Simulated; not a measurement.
Run report: La, geometry relaxation

The run: geometry relaxation of La (Im-3m, 1 atom in the cell). Method and program: DFT, PBE, PAW with the program's default frozen-core files, scalar-relativistic, no spin polarisation.

The structure was built on a prototype by a generator; it need not be a known phase. Its volume is 0.41 times that of the source entry. It belongs to a series of runs on one base structure; here: bcc relaxed under pressure, PAW files. Figures and captions count atoms from 1; the log counts them from 0 in places.

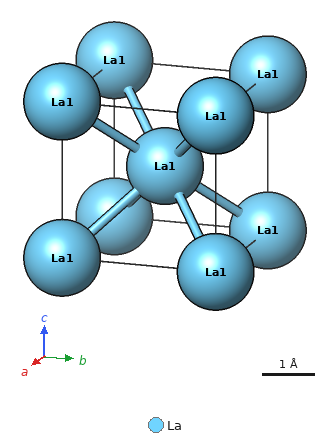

**Figure 1.** The input geometry (ball-and-stick view of the cell 2 times as large as that of the calculation, set on its symmetry axes, seen slightly off an axis; atoms are numbered from 1 in the order of the input). An atom can appear more than once, as a periodic image.

**Input**
```yaml
crystal:
  lattice:
    - [-1.5741933578, 1.5741933578, 1.5741933578]
    - [1.5741933578, -1.5741933578, 1.5741933578]
    - [1.5741933578, 1.5741933578, -1.5741933578]
  atoms:
    - { symbol: La, position: [0.0, 0.0, 0.0] }
kpoints:
  mp_grid: { grid: [17, 17, 17] }
scf:
  occupations: { method: fermi_dirac, width: 0.05 }
hamiltonian:
  xc: pbe
  pseudopotentials: { kind: paw }
output:
  forces: true
  stress: true
  eigenvalues: true
relax:
  f_tol: 0.005
  max_steps: 40
  cell: { p_target: 130.0, stress_tol: 0.065 }
```

Command:
```bash
dft run input.yaml --threads 1 --pin off --max-ram 3584MiB --backend cpu --events-out ev --progress --plain --runs-dir out
```

**Output**
```
Engine: dft, aarch64-unknown-linux-gnu
Pseudopotentials: kind: paw
Pseudopotential: La, paw, valence charge 11, recommended cutoff 420 eV (normal), La.paw
Functional definition: PBE
  parameter kappa = 0.804
  parameter beta = 0.06672455060314922
  exchange = pbe_x(kappa = kappa, mu = beta*pi^2/3)
  correlation = pbe_c(beta = beta)
Crystal: 1 atoms, lattice volume = 15.604 Å³
Basis set: ecut = 420 eV, 321 PW (Γ), exchange–correlation on 40×40×40 points (8 copies of the dense FFT grid, shifted against one another)
Bands: 10, of which v1, the nominal top of the filled ones, is band 6 counted from 1 (5 counted from 0)
Symmetry: 48 space group operations
Space group: Im-3m (ITA 229), of the structure as read, at distance tolerance 2.5e-5 Å
k-points: 165 of 4913
Non-local potential: La, projectors of the file, l = 0: 3, l = 1: 2, l = 2: 2, l = 3: 3
PAW form: soft (Blöchl's): semilocal exchange-correlation on the pseudo side does not see the compensation charge
PAW one-centre angular grid: La, 590 points (default); XC on 64 Gauss nodes
Initial density: superposition of atomic densities (neutral atoms: chi_scale 0, normalization atom), corrected by the library's trained network
Initial wavefunctions: pseudopotential atomic-orbital guess
Functional: x = pbe(κ = 0.804, μ = 0.2195149727645171), c = pbe(β = 0.06672455060314922)
SCF iter   1: F=—  HF=-6246.544689 eV  |F-HF|=—  |Δ(HF+E_count)|=         —  Δρ=5.75e-2  dr2=5.09e-1  ethr=1.77e-3  ⟨swp⟩=4.3  Hψ=9023  notcnv=0
preconditioner: auto → none  [metal: Δε(μ)=0.006 eV  Ē_g=14.539 eV  σ=0.050 eV  W_gap=0.03  n_scr=0 (ndim 8)  ℏωp=28.2 eV  f_vac=0.000  D(μ)=1.14/eV (n_scr^D=12)]
SCF iter   2: F=—  HF=-6246.346560 eV  |F-HF|=—  |Δ(HF+E_count)|=   1.98e-1  Δρ=1.40e-2  dr2=1.95e-2  ethr=1.77e-3  ⟨swp⟩=3.1  Hψ=4983  notcnv=0  defer=28
SCF iter   3: F=—  HF=-6246.342522 eV  |F-HF|=—  |Δ(HF+E_count)|=   4.04e-3  Δρ=5.05e-3  dr2=2.05e-3  ethr=1.78e-4  ⟨swp⟩=3.0  Hψ=3054  notcnv=0  defer=28
SCF iter   4: F=—  HF=-6246.342291 eV  |F-HF|=—  |Δ(HF+E_count)|=   2.30e-4  Δρ=2.40e-4  dr2=5.39e-6  ethr=1.86e-5  ⟨swp⟩=2.2  Hψ=2462  notcnv=0  defer=28
SCF iter   5: F=—  HF=-6246.342284 eV  |F-HF|=—  |Δ(HF+E_count)|=   7.42e-6  Δρ=7.55e-5  dr2=7.09e-7  ethr=4.90e-8  ⟨swp⟩=2.0  Hψ=2575  notcnv=0  defer=28
SCF iter   6: F=-6246.342284 eV  HF=-6246.342284 eV  |F-HF|=1.17e-8  |Δ(HF+E_count)|=   2.48e-7  Δρ=1.13e-5  dr2=1.78e-8  ethr=9.09e-10  ⟨swp⟩=6.6  Hψ=8989  notcnv=0
SCF 1 converged in 6 iterations: F = -6246.342284 eV  dr2 = 1.78e-8
  greatest PAW one-centre occupation: 0.964 electrons in one spin orbital (limit 2), on the La atom at site 0 (counted from 0), in its partial waves of l = 0
relax step   1: F+E_penalty+E_count = -6246.34228375 eV  Δ(F+E_penalty+E_count) = +0.000e0 eV  max|allowed force component| = 0.000e0 eV/Å  Δτ_max = 0.0000 Å  P = +130.365 GPa  Ω = 15.604 Å³  (6 SCF iters, dr2 threshold 1.00e-7 eV, accepted)
Crystal: 1 atoms, lattice volume = 15.667 Å³
Initial density: handed on by an earlier stage of this run
Initial wavefunctions: those handed on with the density
iter 1 solved again at ethr=2.03e-7 eV; its pass at ethr=3.10e-3 eV (dr2=2.23e-5 eV) is discarded
SCF iter   1: F=—  HF=-6246.393147 eV  |F-HF|=—  |Δ(HF+E_count)|=         —  Δρ=4.36e-4  dr2=2.83e-5  ethr=2.03e-7  ⟨swp⟩=2.0  Hψ=15928  notcnv=0
preconditioner: auto → none  [metal: Δε(μ)=0.008 eV  Ē_g=14.063 eV  σ=0.050 eV  W_gap=0.04  n_scr=0 (ndim 8)  ℏωp=28.1 eV  f_vac=0.000  D(μ)=1.20/eV (n_scr^D=12)]
SCF iter   2: F=—  HF=-6246.393126 eV  |F-HF|=—  |Δ(HF+E_count)|=   2.05e-5  Δρ=1.46e-4  dr2=1.61e-6  ethr=2.03e-7  ⟨swp⟩=2.8  Hψ=2604  notcnv=0
SCF iter   3: F=—  HF=-6246.393125 eV  |F-HF|=—  |Δ(HF+E_count)|=   1.81e-6  Δρ=3.87e-5  dr2=1.19e-7  ethr=9.09e-10  ⟨swp⟩=6.9  Hψ=9034  notcnv=0
SCF iter   4: F=-6246.393124 eV  HF=-6246.393124 eV  |F-HF|=2.51e-10  |Δ(HF+E_count)|=   1.32e-7  Δρ=1.31e-6  dr2=2.41e-10  ethr=9.09e-10  ⟨swp⟩=5.1  Hψ=7856  notcnv=0
SCF 2 converged in 4 iterations: F = -6246.393124 eV  dr2 = 2.41e-10
relax step   2: F+E_penalty+E_count = -6246.39312450 eV  Δ(F+E_penalty+E_count) = -5.084e-2 eV  max|allowed force component| = 0.000e0 eV/Å  Δτ_max = 0.0000 Å  P = +128.304 GPa  Ω = 15.667 Å³  energy of the carried Pulay correction = -1.712e-5 eV  (4 SCF iters, dr2 threshold 1.00e-7 eV, rejected (line search))
Crystal: 1 atoms, lattice volume = 15.615 Å³
iter 1 solved again at ethr=1.31e-7 eV; its pass at ethr=3.10e-3 eV (dr2=1.44e-5 eV) is discarded
SCF iter   1: F=—  HF=-6246.351337 eV  |F-HF|=—  |Δ(HF+E_count)|=         —  Δρ=3.52e-4  dr2=1.83e-5  ethr=1.31e-7  ⟨swp⟩=2.0  Hψ=15964  notcnv=0
preconditioner: auto → none  [metal: Δε(μ)=0.020 eV  Ē_g=14.077 eV  σ=0.050 eV  W_gap=0.10  n_scr=0 (ndim 8)  ℏωp=28.2 eV  f_vac=0.000  D(μ)=1.20/eV (n_scr^D=12)]
SCF iter   2: F=—  HF=-6246.351321 eV  |F-HF|=—  |Δ(HF+E_count)|=   1.58e-5  Δρ=1.20e-4  dr2=1.07e-6  ethr=1.31e-7  ⟨swp⟩=2.8  Hψ=2598  notcnv=0
SCF iter   3: F=—  HF=-6246.351319 eV  |F-HF|=—  |Δ(HF+E_count)|=   1.24e-6  Δρ=3.07e-5  dr2=7.62e-8  ethr=9.76e-9  ⟨swp⟩=1.6  Hψ=1846  notcnv=0
SCF iter   4: F=—  HF=-6246.351319 eV  |F-HF|=—  |Δ(HF+E_count)|=   8.61e-8  Δρ=9.81e-7  dr2=1.10e-10  ethr=6.93e-10  ⟨swp⟩=2.0  Hψ=2033  notcnv=0
SCF iter   5: F=-6246.351319 eV  HF=-6246.351319 eV  |F-HF|=5.46e-12  |Δ(HF+E_count)|=  2.73e-10  Δρ=2.77e-7  dr2=1.17e-11  ethr=1.00e-12  ⟨swp⟩=6.9  Hψ=7830  notcnv=0
SCF 3 converged in 5 iterations: F = -6246.351319 eV  dr2 = 1.17e-11
relax step   3: F+E_penalty+E_count = -6246.35131938 eV  Δ(F+E_penalty+E_count) = -9.036e-3 eV  max|allowed force component| = 0.000e0 eV/Å  Δτ_max = 0.0000 Å  P = +129.999 GPa  Ω = 15.615 Å³  energy of the carried Pulay correction = -3.028e-6 eV  (5 SCF iters, accepted)
Initial wavefunctions: pseudopotential atomic-orbital guess (no wavefunctions were taken with the density)
iter 1 solved again at ethr=1.13e-8 eV; its pass at ethr=3.10e-3 eV (dr2=1.25e-6 eV) is discarded
SCF iter   1: F=—  HF=-6246.351328 eV  |F-HF|=—  |Δ(HF+E_count)|=         —  Δρ=3.89e-7  dr2=3.65e-12  ethr=1.13e-8  ⟨swp⟩=3.4  Hψ=14419  notcnv=0
eigensolver tolerance schedule: the retry pair's looser diagonalisation over-reported the residual by 341222.37 of it (diagonalisation noise at an unbounded share of the residual, at the tolerance the schedule requests for it); recorded, not acted on — ethr = c·dr2/N_el stays at c = 1.0e-1
preconditioner: auto → none  [metal: Δε(μ)=0.020 eV  Ē_g=14.075 eV  σ=0.050 eV  W_gap=0.10  n_scr=0 (ndim 8)  ℏωp=28.2 eV  f_vac=0.000  D(μ)=1.20/eV (n_scr^D=12)]
SCF iter   2: F=-6246.351321 eV  HF=-6246.351321 eV  |F-HF|=0.00e0  |Δ(HF+E_count)|=   7.16e-6  Δρ=2.56e-7  dr2=5.19e-12  ethr=1.00e-12  ⟨swp⟩=9.2  Hψ=9711  notcnv=0
SCF 4 converged in 2 iterations: F = -6246.351321 eV  dr2 = 5.19e-12
  Residual-converged pass: ⟨swp⟩=1.0  Hψ=2314  notcnv=0  max |occ|·‖R‖ = 7.0e-9 eV (tolerance 1.0e-8 eV)  dr2=5.19e-12  dr2_onsite=2.82e-13  max |Δocc| = 2.4e-12
relax step   4: F+E_penalty+E_count = -6246.35132064 eV  Δ(F+E_penalty+E_count) = -1.253e-6 eV  max|allowed force component| = 0.000e0 eV/Å  Δτ_max = 0.0000 Å  P = +129.999 GPa  Ω = 15.615 Å³  stress off target by 1.22e-3 GPa  SCF on the basis re-selected at this cell (its energy is not comparable with the rows above)  (2 SCF iters)
```

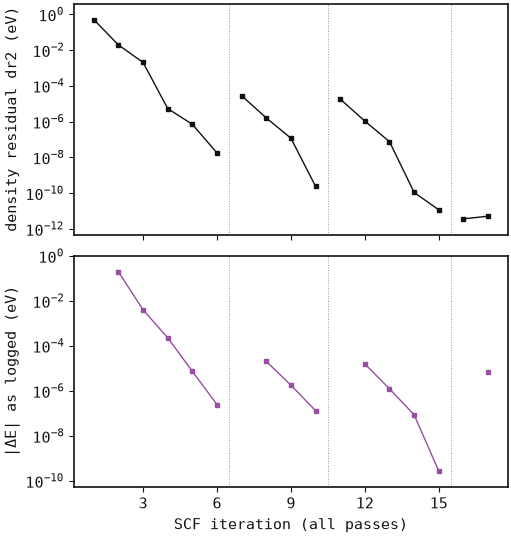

**Figure 2.** Convergence of the self-consistent field: density residual dr2 and size of the energy change against the SCF iteration. The dotted lines part the SCF passes of the relaxation: geometry steps, rejected trials and re-solves on a re-selected basis. The passes take 6, 4, 5 and 2 iterations.

```
basis re-selected at this cell: Δ(F+E_penalty+E_count) = -1.253e-6 eV, ΔP = +0.000 GPa vs the last step (what re-selecting the basis moved, of the pressure what is left beyond the Pulay correction that the steps carried, after the strain that the cell walked since its last selection, with what the two solves' SCF thresholds leave and, on support functions, any second-order correction that the steps lacked; it is no measure of the basis error at this ecutwfc). This SCF's stress stands 1.22e-3 GPa from its target on what of the cell is left free (relax.cell.stress_tol is 6.50e-2 GPa) and its largest allowed force component is 0.00e0 eV/Å (relax.f_tol is 5.00e-3 eV/Å): within both
SCF converged after 2 iterations
Free energy (F): -6246.351321 eV
Harris-Foulkes:  -6246.351321 eV  (|F-HF|=0.00e0)
Internal energy: -6246.341715 eV  (E = F + TS)
E sigma→0 (E₀):  -6246.346518 eV
Entropy (-TS):   -0.009605 eV (-9.605 meV/atom)
Fermi energy:    27.312471 eV
--- Per-component energies (eV) ---
  E_band       = 136.626893
  E_kinetic    = 222.756749
  E_local      = -26.026851  (includes V_loc(G=0)·N_el)
  E_nonlocal   = 98.446723
  E_hartree    = 33.867840
  E_xc         = -149.667806
  E_vxc        = -161.778229  (∫ρ·V_xc dr)
  E_paw        = -5418.958602  (= ΣΔE_a)
  E_vpaw       = -64.507156  (= ΣTr[D̂ρ^β])
  E_aug_tail   = -0.000000  (compensation charges beyond the density's cutoff)
  E_ewald      = -1006.759769
  E_smearing   = -0.009605  (= −TS)
  E_closure    = 0.000000  (closes the sum)
  Σ components = -6246.351321   (vs F -6246.351321, Δ=0.00e0)
--- Forces (eV/Å), atoms counted from 1 ---
  atom   1  La     0.00000000    -0.00000000     0.00000000
  max |Σ_I F_I| component: 2.31e-32 eV/Å
--- Stress (GPa, compression-positive) ---
      129.998778       0.000000       0.000000
       -0.000000     129.998778      -0.000000
        0.000000       0.000000     129.998778
  P = ⅓ Tr σ = 129.9988 GPa (1299.988 kbar)
--- Band table (eV; the first three rows and the last of 165) ---
  k-point 0: bands = ["-7.5209", "16.1663", "16.1663", "16.1663", "28.6969", "28.6969", "28.6969", "29.8011", "29.8011", "29.8011"]
  k-point 1: bands = ["-7.4419", "15.7074", "16.0104", "16.1444", "28.2628", "28.3849", "28.6770", "29.9439", "30.0421", "30.0751"]
  k-point 2: bands = ["-7.2078", "14.5067", "15.5909", "16.0804", "27.5072", "27.8130", "28.6421", "30.2186", "30.2664", "30.5378"]
  k-point 164: bands = ["-1.9153", "9.3718", "9.4483", "9.4483", "21.2525", "21.4254", "29.7922", "31.4398", "31.4398", "31.4584"]
--- Relaxed structure (3 steps of the walk, 2 accepted, 1 SCFs on fresh bases) ---
  F+E_penalty+E_count = -6246.35132064 eV   max|allowed force component| = 0.000e0 eV/Å   (the final SCF, on the basis selected at the relaxed cell)
  cell:  # Å, volume = 15.6151 Å³
    - [-1.5745673508506948, 1.5745673508506948, 1.5745673508506948]
    - [1.5745673508506948, -1.5745673508506948, 1.5745673508506948]
    - [1.5745673508506948, 1.5745673508506948, -1.5745673508506948]
  atoms:
    - { symbol: La, position: [0.0, 0.0, 0.0] }
```

**Trajectory as extended XYZ (Å, eV, eV/Å), 4 frames, from step=1 to step=4**
```
1
Lattice="-1.5742 1.5742 1.5742 1.5742 -1.5742 1.5742 1.5742 1.5742 -1.5742" Properties=species:S:1:pos:R:3:forces:R:3 step=1 energy=-6246.34228 pressure_GPa=130.37
La    0.0000    0.0000    0.0000    0.0000   0.0000   0.0000
1
Lattice="-1.5763 1.5763 1.5763 1.5763 -1.5763 1.5763 1.5763 1.5763 -1.5763" Properties=species:S:1:pos:R:3:forces:R:3 step=2 energy=-6246.39312 pressure_GPa=128.30 accepted=F
La    0.0000    0.0000    0.0000    0.0000   0.0000   0.0000
1
Lattice="-1.5746 1.5746 1.5746 1.5746 -1.5746 1.5746 1.5746 1.5746 -1.5746" Properties=species:S:1:pos:R:3:forces:R:3 step=3 energy=-6246.35132 pressure_GPa=130.00
La    0.0000    0.0000    0.0000    0.0000   0.0000   0.0000
1
Lattice="-1.5746 1.5746 1.5746 1.5746 -1.5746 1.5746 1.5746 1.5746 -1.5746" Properties=species:S:1:pos:R:3:forces:R:3 step=4 energy=-6246.35132 pressure_GPa=130.00
La    0.0000    0.0000    0.0000    0.0000   0.0000   0.0000
```

**Key numbers**

| quantity | value |
| --- | --- |
| outcome | converged |
| space group (tolerance 0.01 Å) | Im-3m (229) |
| electrons treated | 11 |
| free energy | −6246.3513 eV |
| Fermi energy | 27.312 eV |
| pressure | 130.00 GPa |
| final volume | 15.62 Å³ |
| largest force (length of the vector) at the end | under 0.001 eV/Å |
| final cell | a = 2.727 Å, b = 2.727 Å, c = 2.727 Å, α = 109.47°, β = 109.47°, γ = 109.47° |
| hardware | 1 thread of Arm Neoverse V2, 112 GiB of memory available, shared host |
| wall time | 8.1 s |
| peak memory | 0.31 GiB |

**Remarks**

The cell was relaxed to the target pressure of the input; what is minimised is then the enthalpy E + pV.
